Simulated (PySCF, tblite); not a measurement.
**C3H9BN2O: geometry, infrared bands and NMR shifts**

Aim: predict the infrared bands and NMR shifts of C3H9BN2O (`CNBN(C)C=O`).

The runs use tblite 0.8.0 and PySCF 2.14.0, with density-fitted response routines of our own; the level of theory stands in each step. All values are computed, except where a source is named. Atoms count from 0, in the outputs and in this text.

## Step 1: Starting geometry

16 atoms, charge 0, multiplicity 1; geometry from: force field or distance geometry start.

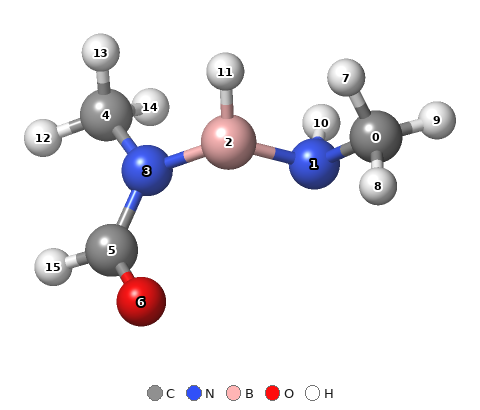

The starting geometry (carbon grey, nitrogen blue, boron pink, oxygen red, hydrogen white), atoms numbered; sticks join atoms by distance.

## Step 2: Relaxing the molecule with GFN2-xTB

Job settings and geometry (Å):

```
{"job": {"kind": "relax", "xc": "GFN2-xTB", "basis": "xTB"}, "charge": 0, "multiplicity": 1}
C      2.630300    -0.483000     0.132100
N      1.337100    -0.220700    -0.538900
B      0.344100    -0.170200     0.636500
N     -1.163900    -0.060300     0.305100
C     -1.802000     1.249000     0.174800
C     -1.924700    -1.243800     0.159600
O     -1.473000    -2.401600     0.262800
H      2.551100     0.108400     1.096700
H      2.671100    -1.555000     0.367800
H      3.479400    -0.120500    -0.422400
H      1.385800     0.746300    -0.919800
H      0.698300     0.540900     1.530800
H     -2.898400     1.164500     0.148400
H     -1.493900     1.812900     1.084100
H     -1.359800     1.757800    -0.708300
H     -2.988600    -1.115700    -0.053300
```

Launch:

```sh
OMP_NUM_THREADS=1 python probes_run.py task.json out
```

One launch serves the whole session: the jobs run in the order shown.

Log:

```text
step      E/eV     max force
  0    -602.07940    3.521
  1    -602.50814    2.474
  2    -602.77108    2.329
  3    -602.93284    1.163
  4    -603.02806    0.908
  5    -603.11587    0.868
  6    -603.21759    1.013
  7    -603.34711    1.380
  8    -603.46297    1.335
  9    -603.65428    1.264
 10    -603.77950    0.919
 11    -603.84984    1.757
 12    -603.86696    1.512
 13    -603.95645    0.609
 14    -603.98702    0.597
 15    -604.02486    0.543
 16    -604.04589    0.321
 17    -604.06592    0.331
 18    -604.07968    0.420
 19    -604.09535    0.463
 20    -604.11559    0.447
 21    -604.13906    0.432
 22    -604.16022    0.397
 23    -604.17800    0.365
 24    -604.19200    0.346
 25    -604.19994    0.231
 26    -604.20478    0.170
 27    -604.20936    0.154
 28    -604.21419    0.190
 29    -604.21851    0.190
 30    -604.22203    0.178
 31    -604.22576    0.218
 32    -604.23169    0.315
 33    -604.24318    0.413
 34    -604.26359    0.486
 35    -604.27939    0.594
 36    -604.29335    0.443
 37    -604.31139    0.431
 38    -604.32331    0.487
 39    -604.33384    0.303
 40    -604.34300    0.338
 41    -604.34769    0.158
 42    -604.35138    0.124
 43    -604.35498    0.112
 44    -604.35844    0.118
 45    -604.36175    0.191
 46    -604.36654    0.171
 47    -604.37246    0.170
 48    -604.37956    0.225
 49    -604.38626    0.314
 50    -604.38986    0.436
 51    -604.40054    0.274
 52    -604.41087    0.273
 53    -604.42763    0.226
 54    -604.43352    0.495
 55    -604.44548    0.369
 56    -604.46206    0.220
 57    -604.47429    0.319
 58    -604.48455    0.450
 59    -604.49333    0.423
 60    -604.50607    0.260
 61    -604.51845    0.342
 62    -604.52846    0.231
 63    -604.53996    0.248
 64    -604.55033    0.304
 65    -604.55895    0.340
 66    -604.56495    0.278
 67    -604.57105    0.151
 68    -604.57567    0.123
 69    -604.57843    0.107
 70    -604.58116    0.122
 71    -604.58264    0.082
 72    -604.58377    0.080
 73    -604.58513    0.093
 74    -604.58698    0.095
 75    -604.58858    0.083
 76    -604.58964    0.076
 77    -604.59038    0.073
 78    -604.59105    0.071
 79    -604.59166    0.066
 80    -604.59211    0.071
 81    -604.59244    0.061
 82    -604.59273    0.058
 83    -604.59303    0.046
 84    -604.59335    0.050
 85    -604.59375    0.063
 86    -604.59430    0.071
 87    -604.59495    0.060
 88    -604.59557    0.049
 89    -604.59605    0.051
 90    -604.59649    0.049
 91    -604.59712    0.062
 92    -604.59808    0.075
 93    -604.59921    0.077
 94    -604.60035    0.093
 95    -604.60136    0.087
 96    -604.60246    0.089
 97    -604.60346    0.091
 98    -604.60449    0.065
 99    -604.60519    0.091
100    -604.60626    0.093
101    -604.60814    0.114
102    -604.61057    0.170
103    -604.61253    0.125
104    -604.61417    0.182
105    -604.61631    0.133
106    -604.61868    0.126
107    -604.62104    0.129
108    -604.62384    0.163
109    -604.62656    0.194
110    -604.63009    0.190
111    -604.63242    0.171
112    -604.63509    0.136
113    -604.63652    0.150
114    -604.63736    0.070
115    -604.63818    0.093
116    -604.63868    0.075
117    -604.63953    0.076
118    -604.64039    0.081
119    -604.64137    0.083
120    -604.64228    0.085
121    -604.64324    0.080
122    -604.64424    0.082
123    -604.64529    0.074
124    -604.64582    0.035
125    -604.64602    0.023
126    -604.64610    0.019
127    -604.64616    0.015
128    -604.64620    0.014
129    -604.64623    0.017
130    -604.64626    0.018
131    -604.64630    0.016
132    -604.64633    0.012
133    -604.64636    0.012
134    -604.64637    0.009
```

Hardware: 1 thread of Arm Neoverse N1, shared host.

Relaxation path: (not every step is listed)

```csv
step,energy from step 0 (eV),largest force (eV/Å)
0,0.0000,3.5210
1,-0.4287,2.4740
2,-0.6917,2.3290
3,-0.8534,1.1631
4,-0.9487,0.9084
5,-1.0365,0.8682
6,-1.1382,1.0133
7,-1.2677,1.3797
8,-1.3836,1.3352
20,-2.0362,0.4472
32,-2.1523,0.3147
44,-2.2790,0.1179
56,-2.3827,0.2196
68,-2.4963,0.1231
80,-2.5127,0.0707
92,-2.5187,0.0753
104,-2.5348,0.1817
116,-2.5593,0.0755
128,-2.5668,0.0136
129,-2.5668,0.0167
130,-2.5669,0.0184
131,-2.5669,0.0156
132,-2.5669,0.0122
133,-2.5670,0.0118
134,-2.5670,0.0091
```

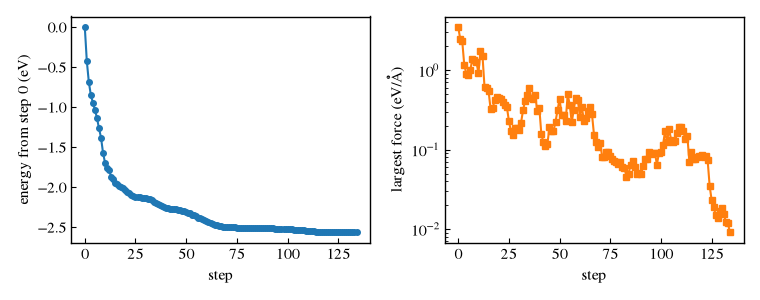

Energy and largest force along the relaxation.

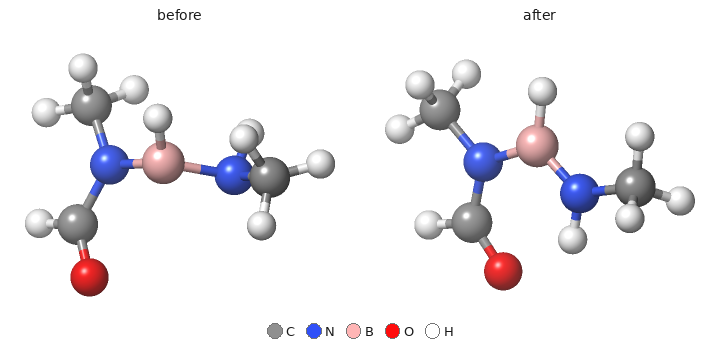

Before and after, at one scale.

Close pairs (by a distance rule), those that changed most:

```csv
bond,before (Å),after (Å),change (Å)
N1–B2,1.540,1.374,-0.166
B2–N3,1.548,1.467,-0.080
N3–C5,1.414,1.346,-0.069
C0–H7,1.134,1.089,-0.045
C0–N1,1.480,1.441,-0.039
C5–O6,1.247,1.213,-0.034
N1–H10,1.040,1.014,-0.026
B2–H11,1.196,1.171,-0.025
```

The end geometry stands in the next job.

## Step 3: Harmonic vibrations with GFN2-xTB

Job settings and geometry (Å):

```
{"job": {"kind": "ir", "xc": "GFN2-xTB", "basis": "xTB"}, "charge": 0, "multiplicity": 1}
C      2.688898    -0.543452     0.243569
N      1.256601    -0.568603     0.088884
B      0.345947     0.405157     0.419917
N     -1.086542     0.193256     0.182035
C     -2.003199     1.257438     0.539337
C     -1.594610    -0.928549    -0.360176
O     -0.973433    -1.906680    -0.718459
H      2.993439     0.398359     0.697145
H      3.023083    -1.366063     0.881774
H      3.184075    -0.641673    -0.726623
H      0.904158    -1.426887    -0.321283
H      0.676346     1.423401     0.894605
H     -3.035496     0.936305     0.395075
H     -1.864928     1.536520     1.584370
H     -1.822216     2.138890    -0.079105
H     -2.699721    -0.898475    -0.464992
```

Log:

```text
mode    cm-1     km/mol
  1      82.9      0.08
  2     115.8      7.84
  3     150.2      0.56
  4     171.1      7.95
  5     173.9      1.24
  6     236.3      9.44
  7     313.0      9.44
  8     337.3      1.54
  9     370.1      3.33
 10     447.3      4.05
 11     652.5      7.57
 12     715.9    205.19
 13     821.9      0.35
 14     882.6      2.30
 15     932.8      7.38
 16     999.7      7.11
 17    1052.0     38.20
 18    1092.1     22.41
 19    1105.7      0.51
 20    1111.5      0.57
 21    1128.1     39.44
 22    1218.3    143.05
 23    1262.7      2.38
 24    1354.2    186.89
 25    1406.4      2.23
 26    1412.5     22.74
 27    1441.5     27.43
 28    1470.1      6.89
 29    1480.3      7.75
 30    1482.0     59.95
 31    1493.9     12.96
 32    1523.1    255.13
 33    1735.2    565.30
 34    2626.7    153.34
 35    2724.6    180.44
 36    2943.3     42.46
 37    2965.6     60.70
 38    2973.1     28.33
 39    2994.1     24.81
 40    3000.6     37.91
 41    3024.0     32.04
 42    3365.0     33.32
```

Which atoms move in the most intense modes:

```csv
cm⁻¹,km/mol,atoms
716,205.2,"H10 41 %, B2 24 %, H11 19 %, N1 12 %"
1218,143.1,"N3 52 %, C4 15 %, B2 10 %"
1354,186.9,"N3 52 %, C5 16 %"
1523,255.1,"N1 39 %, B2 26 %, H8 12 %, H9 12 %"
1735,565.3,"C5 63 %, O6 32 %"
2627,153.3,H11 92 %
2725,180.4,H15 94 %
2966,60.7,"H8 53 %, H9 43 %"
```

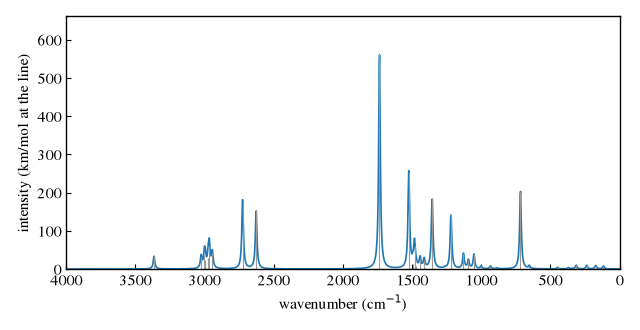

The infrared spectrum from these modes, unscaled. Lines are broadened to a width of 14 cm⁻¹ (Lorentzian).

## Step 4: Nuclear shieldings: PBE0/pcSseg-1

Same as in step 3 but for these lines:

```diff
@@ -1,2 +1,2 @@
-{"job": {"kind": "ir", "xc": "GFN2-xTB", "basis": "xTB"}, "charge": 0, "multiplicity": 1}
+{"job": {"kind": "nmr", "xc": "PBE0", "basis": "pcSseg-1"}, "charge": 0, "multiplicity": 1}
 C      2.688898    -0.543452     0.243569
```

Method: GIAO PBE0/pcSseg-1 NMR shielding, non-relativistic, gas phase.

Log:

```text
coarse grid: 13136 points
cycle   1  E = -328.7975594413  dE =  9.784e-01  |g| = 8.093e-01  |ddm| = 3.341e+00
cycle   2  E = -328.3713301930  dE =  4.262e-01  |g| = 1.678e+00  |ddm| = 1.940e+00
cycle   3  E = -328.9201089526  dE = -5.488e-01  |g| = 1.903e-01  |ddm| = 1.509e+00
cycle   4  E = -328.9271269736  dE = -7.018e-03  |g| = 8.654e-02  |ddm| = 2.044e-01
cycle   5  E = -328.9286149507  dE = -1.488e-03  |g| = 1.927e-02  |ddm| = 5.949e-02
cycle   6  E = -328.9286953066  dE = -8.036e-05  |g| = 3.858e-03  |ddm| = 1.424e-02
cycle   7  E = -328.9286981829  dE = -2.876e-06  |g| = 9.629e-04  |ddm| = 2.960e-03
final grid: 126376 points
cycle   8  E = -328.9736865572  dE = -1.995e-05  |g| = 1.344e-02  |ddm| = 2.502e-02
cycle   9  E = -328.9735969888  dE =  8.957e-05  |g| = 2.548e-02  |ddm| = 2.557e-02
cycle  10  E = -328.9737223253  dE = -1.253e-04  |g| = 2.719e-03  |ddm| = 1.769e-02
cycle  11  E = -328.9737238772  dE = -1.552e-06  |g| = 3.862e-04  |ddm| = 1.928e-03
cycle  12  E = -328.9737239047  dE = -2.749e-08  |g| = 1.719e-04  |ddm| = 3.399e-04
cycle  13  E = -328.9737239108  dE = -6.141e-09  |g| = 4.101e-05  |ddm| = 1.265e-04
cycle  14  E = -328.9737239112  dE = -3.528e-10  |g| = 1.176e-05  |ddm| = 3.501e-05
converged SCF energy = -328.9737239112

GIAO shielding tensors (ppm)
atom      isotropic    diamagn.    paramagn.     s11        s22        s33       span
  0 C      151.401     241.622     -90.221    131.556    137.208    185.439     53.883
  1 N      153.145     326.783    -173.638     39.301    190.202    229.933    190.633
  2 B       74.302     200.886    -126.584     40.201     84.128     98.577     58.376
  3 N      117.602     333.614    -216.012    -47.099    198.166    201.739    248.837
  4 C      148.217     242.933     -94.716    125.836    134.011    184.804     58.968
  5 C       14.002     245.658    -231.656    -72.940     48.628     66.317    139.257
  6 O     -102.721     404.031    -506.753   -397.010   -212.095    300.942    697.952
  7 H       28.833      28.610       0.222     25.416     27.772     33.310      7.894
  8 H       28.618      27.213       1.405     23.891     26.790     35.173     11.282
  9 H       28.612      27.651       0.961     23.870     26.775     35.191     11.322
 10 H       24.194      36.111     -11.918     12.821     26.840     32.920     20.098
 11 H       27.382      34.320      -6.938     24.678     27.402     30.066      5.388
 12 H       28.877      29.155      -0.278     26.020     27.443     33.167      7.146
 13 H       28.584      28.809      -0.225     24.228     27.242     34.280     10.052
 14 H       28.567      29.075      -0.509     24.082     27.026     34.591     10.509
 15 H       23.291      28.968      -5.677     19.429     24.793     25.652      6.223
```

It took 47 s on 1 thread of Arm Neoverse N1, shared host; peak memory 0.91 GiB.

The references, computed at this level on geometries of the same kind, shield at (ppm): ¹H TMS 31.72, ¹³C TMS 186.9, ¹⁵N NH3 267.7, ¹⁷O H2O 336.1, ¹¹B BF3·OEt2 100.1. Their shielding less the atom's gives the shift. The references are single molecules in the gas phase, so shifts against H2O, NH3, PH3, H3PO4 or CFCl3 are not on the usual liquid scales and can be off by tens of ppm. Atoms listed in one row are averaged.

```csv
atoms,environment,σ (ppm),δ (ppm),δ scaled to CDCl3
C5,amide carbonyl carbon,14.0,172.9,166.9
C4,methyl carbon bonded to N,148.2,38.7,35.9
C0,methyl carbon bonded to N,151.4,35.5,32.8
H15,hydrogen on an amide carbonyl carbon,23.29,8.43,8.05
H10,"hydrogen on a nitrogen bonded to C, B",24.19,7.52,–
H11,hydrogen on a boron bonded to 2 N,27.38,4.33,–
"H12, H13, H14",hydrogen on a methyl carbon bonded to N,28.68,3.04,2.97
"H7, H8, H9",hydrogen on a methyl carbon bonded to N,28.69,3.03,2.96
N3,amide-type nitrogen,117.6,150.1,–
N1,"nitrogen bonded to C, B, H",153.1,114.6,–
B2,"boron bonded to 2 N, H",74.3,25.8,–
O6,amide-type carbonyl oxygen,-102.7,438.8,–
```

The scaled column applies a straight-line fit of computed shieldings to shifts measured in CDCl3 (root-mean-square error 0.16 ppm for H, 1.9 ppm for C).

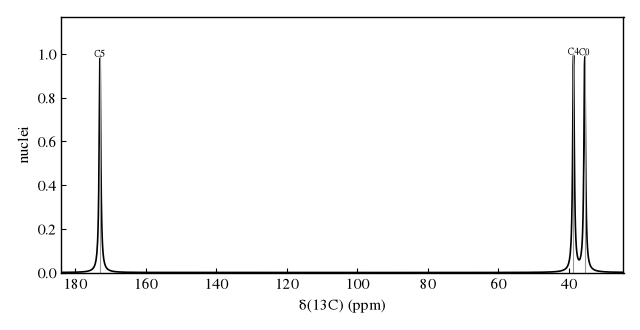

¹³C lines at the computed shifts, without couplings. Lines are broadened to a width of 0.55 ppm (Lorentzian).

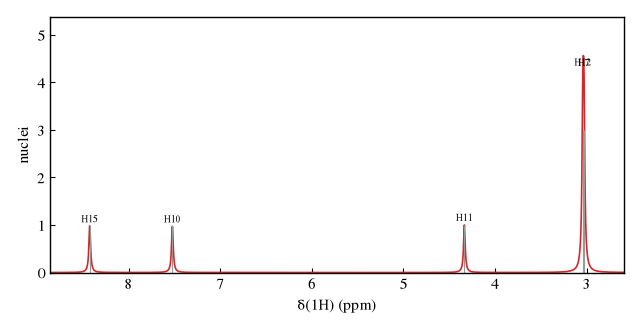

¹H lines at the computed shifts, without couplings. Lines are broadened to a width of 0.02 ppm (Lorentzian).

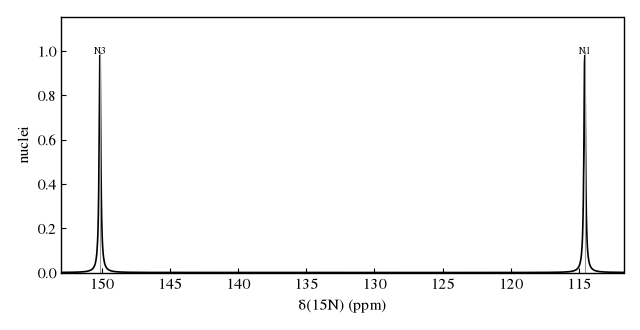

¹⁵N lines at the computed shifts, without couplings. Lines are broadened to a width of 0.14 ppm (Lorentzian).

Charges from the same density, by scheme (e):

```csv
atoms,Mulliken,IAO,Hirshfeld,ESP fit
C0,-0.08,-0.29,-0.06,-0.23
N1,-0.52,-0.37,-0.17,-0.40
B2,0.37,0.13,0.14,0.21
N3,-0.64,-0.25,-0.10,-0.12
C4,-0.06,-0.30,-0.06,-0.39
C5,0.43,0.31,0.14,0.40
O6,-0.46,-0.48,-0.26,-0.55
```

ESP fit charges:

C0 -0.23; N1 -0.40; B2 0.21; N3 -0.12; C4 -0.39; C5 0.40; O6 -0.55; H7 0.12; H8 0.10; H9 0.10; H10 0.35; H11 -0.06; H12 0.14; H13 0.14; H14 0.14; H15 0.05

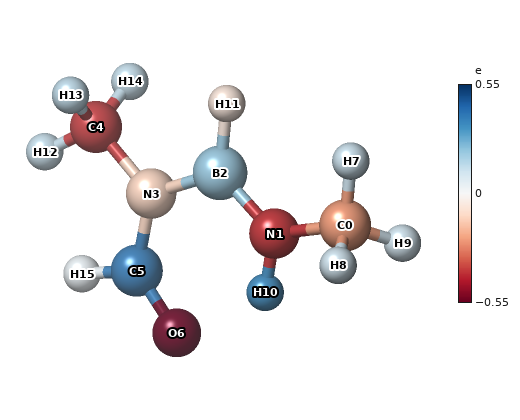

ESP fit charges, as colours on the atoms.

Mayer bond orders: C0–N1 0.97, N1–B2 1.39, B2–N3 0.93, N3–C4 0.95, N3–C5 1.18, C5–O6 1.85.

Orbitals, density, ELF and potential are computed afterwards from the orbital file.

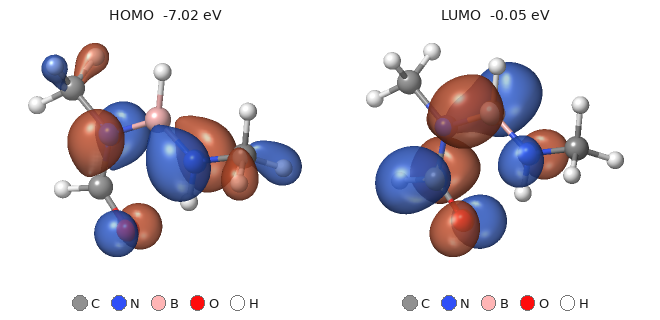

PBE0/pcSseg-1 orbitals near the gap, drawn at the value that encloses 70 % of each; the two colours are the two signs.

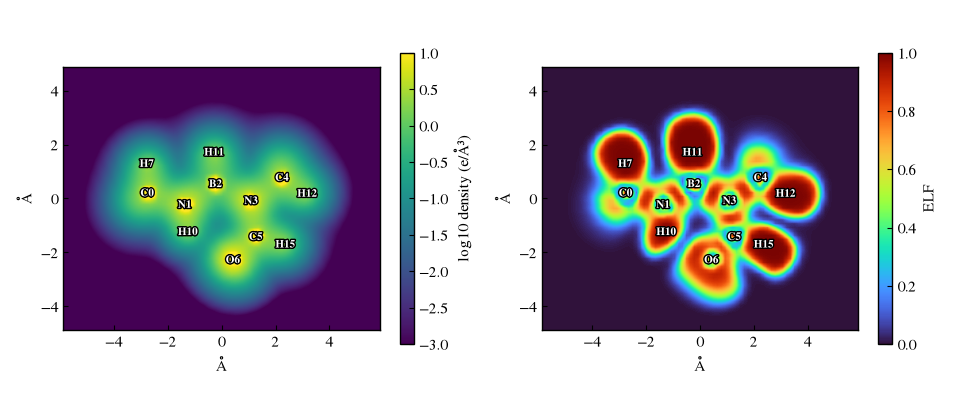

Density (left) and ELF (right) in a plane through or near 12 of the atoms.

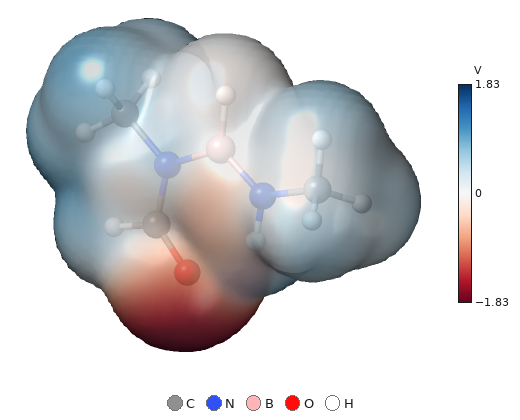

The potential that a unit positive charge feels on the 0.002 e/bohr³ surface, from -1.83 V near O6 to 1.06 V near H12.

## Step 5: Summary of results

| quantity | value |
| --- | --- |
| strongest single infrared mode (GFN2-xTB) | 1735 cm⁻¹, 565 km/mol |
| zero-point energy (GFN2-xTB) | 81.2 kcal/mol |
| ¹³C shifts against TMS (PBE0/pcSseg-1) | 172.9, 38.7, 35.5 ppm |
| ¹H shifts against TMS (PBE0/pcSseg-1, means over atoms taken as alike) | 8.43, 7.52, 4.33, 3.04, 3.03 ppm |
| ¹⁵N shifts against NH3 (PBE0/pcSseg-1) | 150.1, 114.6 ppm |
| ¹¹B shifts against BF3·OEt2 (PBE0/pcSseg-1) | 25.8 ppm |
| ¹⁷O shifts against H2O (PBE0/pcSseg-1) | 438.8 ppm |
| surface potential, least and greatest | -1.83 V and 1.06 V |

In words: Relaxing lowered the energy by 2.567 eV in 134 steps; the close pair that moved most is N1–B2, from 1.540 to 1.374 Å. All 42 modes are real, so the xTB geometry is a minimum. The strongest single mode, at 1735 cm⁻¹, moves mainly C5 and O6. GFN2-xTB is a fitted tight-binding method: band positions and strengths are rough. Its intensities can rank the bands wrongly. C5 (amide carbonyl carbon) lies farthest downfield among carbon, at 172.9 ppm; it is a carbonyl in resonance with an O or N lone pair, the region of acids, esters and amides. At PBE0/pcSseg-1: The widest tensor belongs to O6: span 698 ppm, with a paramagnetic part of -507 ppm.
